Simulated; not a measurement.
# 3 H2 + 3 CH3CH2OH in a periodic box: molecular dynamics, part 2 of 3

Aim: see how the packed molecules move, order and perhaps react. The start is relaxed first. Runs: 280 steps of 0.5 fs under a Langevin thermostat at 1000 K; 330 steps of 0.5 fs under a Langevin thermostat and barostat at 1000 K and 10 GPa. The molecules were packed at random to 0.629 g/cm³.

DFT PBE, plane waves, PAW, scalar-relativistic, no spin polarisation. Earlier steps stand in the parts before.

### Step 5. More of the same log: dynamics from the start

Output, continued (excerpt; [...] marks lines left out):

```text
md step     5: t =     2.50 fs  T =   717.0 K  F+E_penalty+E_count = -3590.47313183 eV  E_kin = 3.058331 eV  (6 SCF iters)
[...]
md step    22: t =    11.00 fs  T =   685.7 K  F+E_penalty+E_count = -3590.01139363 eV  E_kin = 2.925032 eV  (6 SCF iters)
[...]
md step    39: t =    19.50 fs  T =   657.7 K  F+E_penalty+E_count = -3589.09249981 eV  E_kin = 2.805492 eV  (6 SCF iters)
[...]
  atom   3  H     -0.04639398     0.05662423    -0.14712148
  atom   4  H      0.30665306    -0.16139990     0.26771576
  atom   5  H      0.25615443    -0.02369742     0.04945323
  atom   6  H     -0.22216776     0.03578034    -0.37036215
  atom   7  C      3.23951834    -1.03414394     1.39091242
  atom   8  C     -3.91750929     3.36232079     0.60316231
[...]
--- MD trajectory: 280 steps, t = 0.0 → 140.0 fs ---
  final state: T = 886.6 K   F+E_penalty+E_count = -3588.49370299 eV   E_kin = 3.781704 eV
```

Wall time 8.7 min (1 thread of Arm Neoverse V1, shared host); peak memory 0.44 GiB.

### Step 6. Frames and traces

One step in 21; energies are changes from step 0; msd is the mean square displacement from the start, the centre of mass held:

```tsv
time (fs)	T (K)	potential energy change (meV/atom)	msd H (Å²)	msd O (Å²)	msd C (Å²)
0.0	970	0.0	0.000	0.000	0.000
10.5	664	50.8	0.105	0.010	0.018
21.0	586	92.0	0.311	0.046	0.045
31.5	829	82.6	0.482	0.107	0.076
42.0	1014	76.5	0.592	0.164	0.114
52.5	1038	57.5	0.788	0.266	0.146
63.0	880	94.2	0.985	0.347	0.177
73.5	837	105.0	1.170	0.411	0.194
84.0	833	80.1	1.365	0.471	0.187
94.5	883	78.3	1.596	0.456	0.226
105.0	891	88.5	1.954	0.458	0.229
115.5	1009	81.6	2.475	0.472	0.242
126.0	1116	76.8	3.123	0.523	0.270
136.5	886	97.7	3.841	0.541	0.257
140.0	887	93.1	4.108	0.538	0.250
```

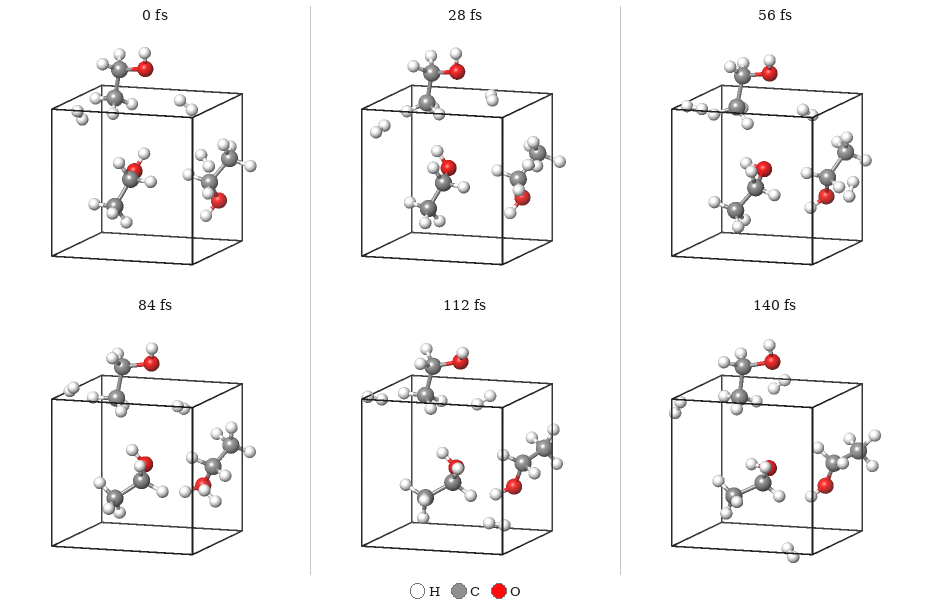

The system at six times, viewed slightly off an axis. Each atom of the cell is drawn once. Atoms are followed across the cell's faces. Sticks are the contacts of the first frame, kept unless stretched by 40 %.

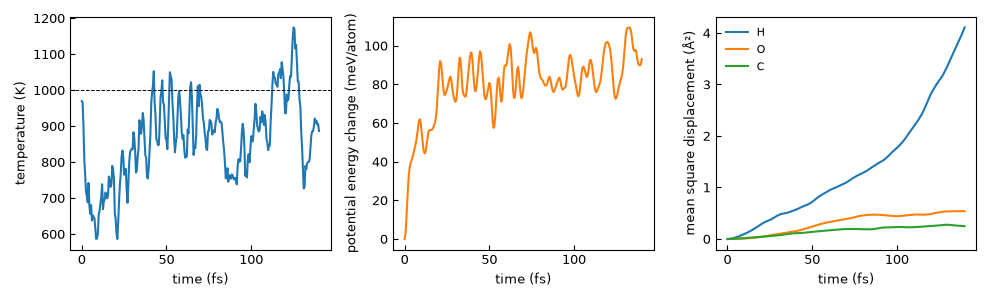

Traces against time; each panel has its own scale. The dashed line is the set temperature.

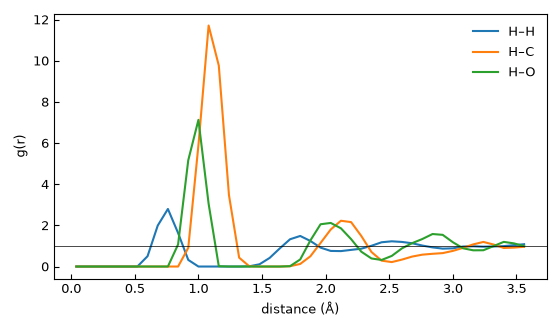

Pair distribution functions over the second half of the run, in bins of 0.08 Å, lightly smoothed, out to 3.6 Å.

First peaks of g(r) (not always the tallest), and, where a minimum follows, the mean number of second-named atoms round a first-named one up to the next minimum:

```tsv
pair	peak (Å)	height	minimum (Å)	neighbours
H–H	0.76	2.8	1.00	0.2
H–C	1.08	11.7	1.48	0.6
H–O	1.00	7.1	1.24	0.1
```

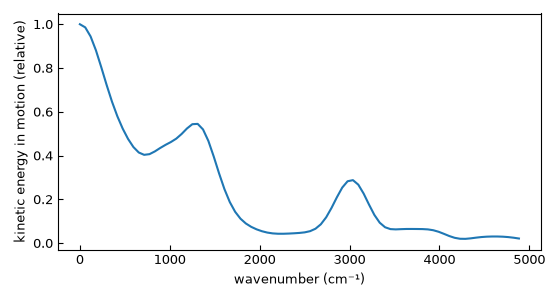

Power spectrum of the mass-weighted velocities; a run of 140 fs resolves no finer than about 480 cm⁻¹.

### Step 7. Snapshots as a file

Positions (Å) and forces (eV/Å):

```xyz
33
Lattice="7.250 0.000 0.000 0.000 7.250 0.000 0.000 0.000 7.250" Properties=species:S:1:pos:R:3:forces:R:3 pbc="T T T" time_fs=46.5 T=981 dE=2.6333
H     0.349    3.513    3.741    1.133    0.354   -2.835
H     0.722    3.594    2.930   -1.469   -0.286    3.062
H     0.603    1.412    6.293    1.245   -0.833   -1.148
H     0.143    1.730    6.720   -1.239    0.856    1.149
H     4.829    6.489    6.436    1.006    0.018   -0.087
H     4.106    6.521    6.445   -0.975    0.022    0.038
C     2.428    1.952    1.884   -0.382   -0.333    0.433
C     3.411    2.207    3.230   -7.909    0.282    0.416
O     3.175    3.586    3.722    2.075   -0.907   -0.850
H     2.340    3.646    4.168   -0.949   -0.316    0.347
H     3.037    1.398    4.028    1.055    1.587   -1.423
H     4.349    2.081    2.924    4.046   -0.282   -0.902
H     2.744    0.991    1.438    0.202    0.365   -0.048
H     1.333    1.753    2.105    1.030    0.170    0.484
H     2.324    2.736    1.054    1.018   -0.709    1.241
C     1.320    5.330   -0.747   -1.779   -0.852   -0.054
C     1.541    5.311    0.748    2.477    3.550   -2.042
O     2.959    5.181    0.973   -0.473   -0.602    1.532
H     3.095    4.779    1.877   -0.133    0.307   -0.640
H     1.169    6.316    0.986    0.240    0.335    0.916
H     0.887    4.689    1.248   -0.928   -2.196    1.225
H     0.353    4.796   -0.741   -0.028   -0.036   -1.220
H     1.181    6.263   -1.290   -0.097    0.694    0.634
H     2.049    4.852   -1.364    0.762   -1.130   -0.108
C     6.208    7.117    4.092    2.092    1.114   -0.069
C     5.578    6.370    3.018   -1.325   -1.903   -1.598
O     5.305    7.229    1.898    0.692    1.569    1.210
H     4.707    6.770    1.334   -1.110   -0.845   -1.040
H     6.184    5.597    2.517    0.364   -0.434    0.943
H     4.656    5.864    3.388    0.100    0.169   -0.238
H     6.578    6.559    4.967   -0.649    0.039   -0.186
H     7.115    7.543    3.631    0.343    0.140    0.149
H     5.629    8.006    4.304   -0.435    0.094    0.710
33
Lattice="7.250 0.000 0.000 0.000 7.250 0.000 0.000 0.000 7.250" Properties=species:S:1:pos:R:3:forces:R:3 pbc="T T T" time_fs=93.5 T=802 dE=2.5510
H    -0.799    3.567    1.456   -1.308   -0.157    0.981
H    -1.428    3.478    1.955    1.513    0.327   -1.137
H    -0.089    1.278    7.108   -2.060    0.693   -0.633
H     0.543    1.060    7.300    2.020   -0.679    0.586
H     3.855    7.405    5.833    0.848   -1.493    0.988
H     3.544    7.939    5.500   -0.914    1.468   -0.880
C     2.452    1.811    2.063   -1.961   -0.418   -0.638
C     3.703    2.250    2.802   -1.119    0.570    1.011
O     3.316    3.590    3.474    1.731   -0.533   -2.170
H     2.833    3.390    4.272   -0.347   -0.425    0.504
H     3.953    1.611    3.644   -0.110   -0.393    0.034
H     4.637    2.277    2.184   -0.943    0.600    0.413
H     2.289    0.750    1.657    0.706    1.185    1.033
H     1.507    2.157    2.587    0.933   -0.999    0.438
H     2.211    2.430    1.202    0.852    0.330   -0.805
C     1.243    5.204   -0.839   -1.780    1.784    3.596
C     1.633    5.271    0.740   -1.095   -2.085   -2.227
O     3.055    5.347    0.928   -0.824   -0.706    1.279
H     3.223    4.698    1.678   -0.088    0.717   -0.669
H     0.956    5.991    1.152    0.384    1.977    0.346
H     1.129    4.438    1.296    1.047   -0.474   -0.532
H     0.128    5.165   -0.917    0.620   -0.790   -0.002
H     1.389    6.190   -1.196    0.566    1.458   -0.468
H     1.793    4.615   -1.483    1.081   -2.024   -1.057
C     6.406    7.502    3.938    1.917   -0.734   -1.010
C     5.856    6.336    3.053   -0.466    3.823    1.704
O     5.157    6.953    2.008   -0.655   -0.759   -1.066
H     4.344    6.420    1.836    0.371    0.368   -0.413
H     6.620    5.657    2.865    1.675   -1.354   -1.268
H     5.195    5.843    3.719   -1.079   -0.891    0.713
H     6.978    6.978    4.682   -0.175   -0.164    1.415
H     7.269    8.140    3.564   -1.216   -0.435   -0.579
H     5.600    8.122    4.289   -0.125    0.214    0.513
33
Lattice="7.250 0.000 0.000 0.000 7.250 0.000 0.000 0.000 7.250" Properties=species:S:1:pos:R:3:forces:R:3 pbc="T T T" time_fs=140.0 T=887 dE=3.0727
H    -2.233    2.966   -0.883    0.704   -0.749   -0.573
H    -2.688    3.414   -0.558   -0.947    0.912    0.619
H    -0.353    1.698    6.646   -0.046    0.057   -0.147
H    -0.727    1.974    6.048    0.307   -0.161    0.268
H     2.085    8.415    6.371    0.256   -0.024    0.050
H     2.678    8.315    6.835   -0.222    0.036   -0.370
C     2.502    1.402    2.235    3.240   -1.034    1.391
C     3.783    2.024    2.850   -3.917    3.362    0.603
O     3.553    3.536    3.319    0.888   -1.422   -0.712
H     2.610    3.659    3.444   -0.654   -0.361    0.416
H     4.096    1.500    3.723   -0.034   -0.473    0.848
H     4.572    2.155    2.215    2.080    0.082   -1.966
H     3.014    0.422    2.128   -1.236   -0.523    0.043
H     1.698    1.443    2.914   -0.670   -0.485    1.413
H     2.041    1.601    1.315    0.191    1.254   -1.733
C     1.430    5.253   -0.835   -2.097   -0.216    4.208
C     1.663    5.115    0.715    0.263   -0.914   -0.900
O     3.163    5.149    1.029   -2.451   -1.971    1.607
H     3.199    4.612    1.939    0.500    0.876   -1.884
H     1.243    5.979    1.196   -0.338    0.567    0.469
H     1.005    4.187    1.043    1.814    1.210   -0.056
H     0.467    5.769   -0.920   -0.536   -0.923   -0.407
H     2.048    5.982   -1.113    3.189    2.763   -1.656
H     1.615    4.327   -1.260   -0.062   -1.717   -1.444
C     6.765    7.509    3.713    0.324    3.011    2.356
C     5.910    6.354    3.243    1.931    0.039    2.306
O     5.358    6.696    2.045   -0.457   -0.757   -2.362
H     4.882    5.934    1.608    0.218    0.797    0.516
H     6.651    5.553    3.410   -0.374   -1.082   -1.266
H     5.147    6.183    3.982   -0.690   -0.339    0.724
H     7.647    7.403    4.538   -2.264   -0.456   -1.598
H     7.291    8.043    2.910   -0.360   -0.424   -0.328
H     6.023    8.313    4.131    1.455   -0.934   -0.434
```

On run 1: Against a set 1000 K the second half averages 901 K with a spread of 100 K (in equilibrium 33 atoms would scatter by about 142 K, over a far longer run). Over the second half H atoms stand 1.5 Å (root mean square) from where they began, and the farthest move is 5.3 Å.

### Step 8. Run 2

330 steps of 0.5 fs under a Langevin thermostat and barostat at 1000 K and 10 GPa, starting from the last frame of an earlier run, with new velocities.

input.yaml reads:

```yaml
accuracy: low
crystal:
  lattice:
    - [7.249505, 0.0, 0.0]
    - [0.0, 7.249505, 0.0]
    - [0.0, 0.0, 7.249505]
  atoms:
    - { symbol: H, position: [-0.30808499, 0.40911582, -0.12182127] }
    - { symbol: H, position: [-0.37075379, 0.47090802, -0.07694792] }
    - { symbol: H, position: [-0.04870803, 0.23422839, 0.91667708] }
    - { symbol: H, position: [-0.10028336, 0.27224189, 0.83420911] }
    - { symbol: H, position: [0.28764082, 1.16069707, 0.87877686] }
    - { symbol: H, position: [0.36941456, 1.1469655, 0.94283712] }
    - { symbol: C, position: [0.34514153, 0.19343163, 0.30823935] }
    - { symbol: C, position: [0.52181238, 0.27920683, 0.39316023] }
    - { symbol: O, position: [0.49015429, 0.48778107, 0.45781099] }
    - { symbol: H, position: [0.36008414, 0.5046916, 0.47500951] }
    - { symbol: H, position: [0.56503351, 0.20685513, 0.51351711] }
    - { symbol: H, position: [0.63068228, 0.29726081, 0.30557082] }
    - { symbol: H, position: [0.41581397, 0.05819804, 0.29356161] }
    - { symbol: H, position: [0.23420406, 0.19909817, 0.40197389] }
    - { symbol: H, position: [0.28151016, 0.22077426, 0.18146709] }
    - { symbol: C, position: [0.19724105, 0.7246383, -0.11521821] }
    - { symbol: C, position: [0.22945259, 0.70552903, 0.09863619] }
    - { symbol: O, position: [0.43635366, 0.7102646, 0.14196635] }
    - { symbol: H, position: [0.44130982, 0.63624915, 0.26746236] }
    - { symbol: H, position: [0.17144857, 0.8247794, 0.164953] }
    - { symbol: H, position: [0.13866388, 0.57749499, 0.14390601] }
    - { symbol: H, position: [0.06439922, 0.79585069, -0.12687457] }
    - { symbol: H, position: [0.28248962, 0.82517915, -0.15348722] }
    - { symbol: H, position: [0.22278969, 0.59681338, -0.17376671] }
    - { symbol: C, position: [0.93320883, 1.0357992, 0.51217512] }
    - { symbol: C, position: [0.81518245, 0.87644203, 0.44732223] }
    - { symbol: O, position: [0.73907648, 0.9235871, 0.2821394] }
    - { symbol: H, position: [0.67348604, 0.81854204, 0.22177496] }
    - { symbol: H, position: [0.91743559, 0.76605282, 0.47044053] }
    - { symbol: H, position: [0.70998124, 0.8529403, 0.54926368] }
    - { symbol: H, position: [1.0547768, 1.02116486, 0.62593297] }
    - { symbol: H, position: [1.00569794, 1.10941138, 0.40145909] }
    - { symbol: H, position: [0.83086334, 1.14669178, 0.56988028] }
basis:
  ecutwfc: 420.0
kpoints:
  mp_grid: { grid: [1, 1, 1] }
hamiltonian:
  xc: pbe
scf:
  occupations: { method: fermi_dirac, width: 0.02 }
  lower_state_search: "off"
md:
  timestep: 0.5
  n_steps: 330
  ensemble: npt_langevin
  temperature: 1000.0
  initial_velocities: maxwell_boltzmann
  seed: 462233
  friction: 0.01
  pressure: 10.0
  fix_cell: [shape]
```

Started as:

```bash
> dft run input.yaml --threads 1 --pin off --max-ram 3072MiB --backend cpu --events-out ev --progress --plain --runs-dir out
```

What it wrote (excerpt; [...] marks lines left out):

```text
Warning: md: disabling space-group detection — thermal motion breaks the input geometry's symmetry, so no spatial operation reduces the k-mesh or symmetrises the density; time reversal is kept, so that k and −k are solved as one point where they differ and the mesh holds both, and exact [...]
Warning: RAYON_NUM_THREADS=1 ignored (pool sized by the plan → 1); use --threads N
[...]
Pseudopotentials: kind: paw
Pseudopotential: H, paw, valence charge 1, recommended cutoff 420 eV (normal), H.paw
Pseudopotential: C, paw, valence charge 4, recommended cutoff 420 eV (normal), C.paw
[...]
md step    20: t =    10.00 fs  T =   812.9 K  F+E_penalty+E_count = -3588.65883758 eV  E_kin = 3.467551 eV  conserved = -3561.07672854 eV  P_inst = 2.5561 GPa  V = 378.0556 Å³  selection 1  (8 SCF iters)
md step    21: t =    10.50 fs  T =   821.6 K  F+E_penalty+E_count = -3588.69533992 eV  E_kin = 3.504487 eV  conserved = -3561.07955346 eV  P_inst = 3.0600 GPa  V = 377.7076 Å³  selection 1  (6 SCF iters)
md step    22: t =    11.00 fs  T =   809.4 K  F+E_penalty+E_count = -3588.68278207 eV  E_kin = 3.452509 eV  conserved = -3561.08027262 eV  P_inst = 3.4714 GPa  V = 377.3518 Å³  selection 1  (6 SCF iters)
```

### Step 9. More of the same log: dynamics from the last frame of the run before

Output, continued (excerpt; [...] marks lines left out):

```text
md step    23: t =    11.50 fs  T =   792.6 K  F+E_penalty+E_count = -3588.62292028 eV  E_kin = 3.381078 eV  conserved = -3561.07844824 eV  P_inst = 3.7718 GPa  V = 377.0024 Å³  selection 1  (6 SCF iters)
[...]
md step    37: t =    18.50 fs  T =   812.4 K  F+E_penalty+E_count = -3588.40584243 eV  E_kin = 3.465450 eV  conserved = -3561.07339625 eV  P_inst = 1.0142 GPa  V = 370.0717 Å³  selection 1  (6 SCF iters)
[...]
  conserved energy: peak-to-peak 2.341e-2 eV (7.095e-4 eV/atom) at the most on one of 8 selections of grids, which stood over 31.5 fs
  cell: V = 191.7912 Å³ at the end; means of 331 rows, the approach among them: V = 266.9832 Å³, P_inst = 9.4892 GPa
  mean static stress (GPa): xx 8.0843  yy 6.4640  zz 7.5674  yz 0.2322  xz 1.4061  xy 0.5853
  the result is of one more SCF, on plane waves selected at the last cell: its energy does not rank with the rows'
```

Run time: 10 min. Hardware: 1 thread of Arm Neoverse V1, shared host; peak memory 0.44 GiB.

### Step 10. Frames and traces

One step in 13; energies are changes from step 0; msd is the mean square displacement from the start, the centre of mass held:

```tsv
time (fs)	T (K)	potential energy change (meV/atom)	conserved energy change (meV/atom)	volume (Å³/atom)	pressure (GPa)	msd H (Å²)	msd O (Å²)	msd C (Å²)
0.0	970	0.0	0.00	11.55	1.9	0.000	0.000	0.000
6.5	743	16.4	0.34	11.52	-1.0	0.068	0.002	0.003
13.0	787	-0.3	0.42	11.39	4.1	0.128	0.007	0.014
19.5	872	-5.3	0.31	11.17	0.9	0.188	0.012	0.027
26.0	930	-6.9	0.10	10.87	2.8	0.272	0.025	0.041
32.5	912	10.3	0.33	10.51	2.7	0.408	0.042	0.057
39.0	961	12.5	0.23	10.07	2.2	0.569	0.059	0.067
45.5	962	12.0	0.20	9.62	5.9	0.668	0.082	0.092
52.0	842	56.0	0.54	9.20	3.7	0.774	0.106	0.131
58.5	1147	24.4	0.32	8.82	7.0	0.831	0.128	0.177
65.0	961	62.1	0.37	8.44	4.0	0.956	0.158	0.217
71.5	1046	55.2	0.26	8.09	5.6	1.015	0.184	0.280
78.0	876	74.2	0.30	7.73	10.2	1.122	0.203	0.334
84.5	1064	86.7	0.25	7.41	11.3	1.347	0.209	0.377
91.0	919	112.5	0.43	7.16	13.1	1.445	0.237	0.455
97.5	970	119.6	0.53	6.94	7.6	1.600	0.309	0.506
104.0	1244	115.4	0.36	6.72	17.0	1.647	0.382	0.536
110.5	1221	145.6	0.40	6.52	13.8	1.774	0.470	0.569
117.0	1389	144.4	0.44	6.35	17.0	1.686	0.624	0.632
123.5	1487	144.9	0.59	6.20	12.0	1.637	0.852	0.686
130.0	1425	147.3	0.51	6.07	17.7	1.562	1.069	0.744
136.5	1354	153.8	0.55	5.98	16.5	1.739	1.196	0.765
143.0	1242	173.3	0.45	5.91	18.0	1.910	1.297	0.827
149.5	1499	139.2	0.29	5.87	13.7	2.072	1.404	0.860
156.0	1491	147.7	0.42	5.83	18.0	2.165	1.519	0.873
162.5	1545	151.2	0.19	5.82	19.1	2.395	1.630	0.923
165.0	1513	157.2	0.33	5.81	19.1	2.506	1.666	0.956
```

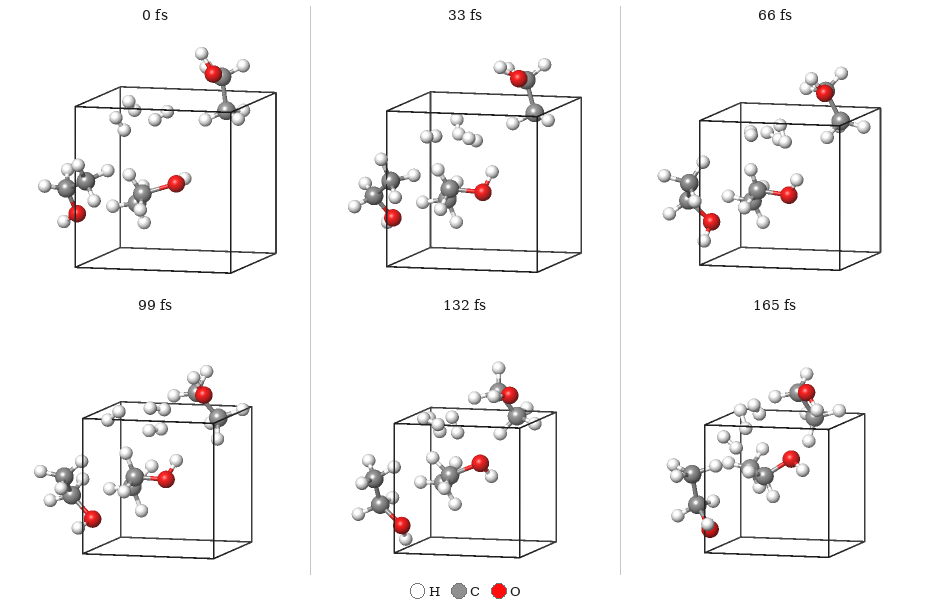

The system at six times, viewed slightly off an axis. Each atom of the cell is drawn once. Atoms are followed across the cell's faces. Sticks are the contacts of the first frame, kept unless stretched by 40 %.

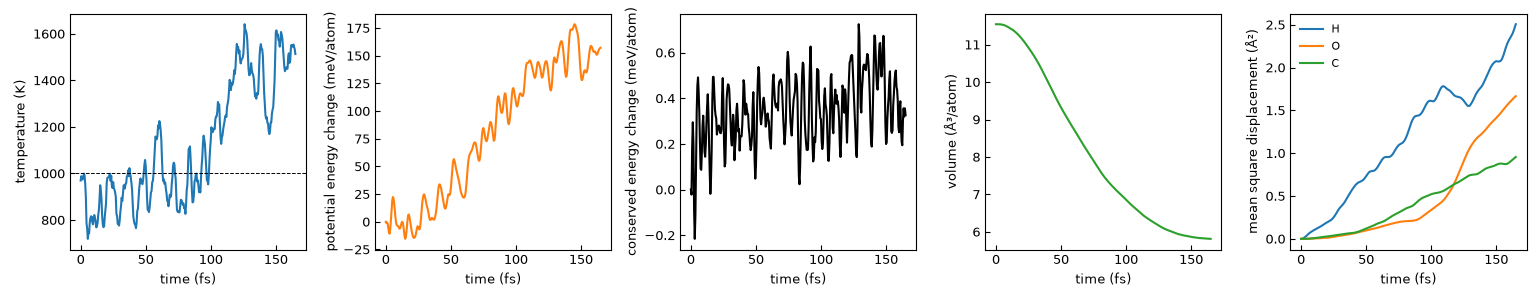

Traces against time; each panel has its own scale. The dashed line is the set temperature.

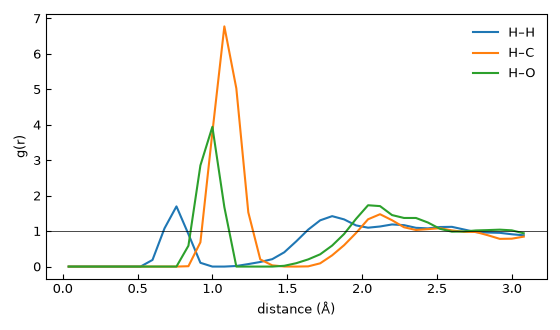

Pair distribution functions over the second half of the run, in bins of 0.08 Å, lightly smoothed, out to 3.2 Å.

First peaks of g(r) (not always the tallest), and, where a minimum follows, the mean number of second-named atoms round a first-named one up to the next minimum:

```tsv
pair	peak (Å)	height	minimum (Å)	neighbours
H–H	0.76	1.7	1.00	0.2
H–C	1.08	6.8	1.56	0.6
H–O	1.00	3.9	1.16	0.1
```

(Part 2 of 3 ends here.)
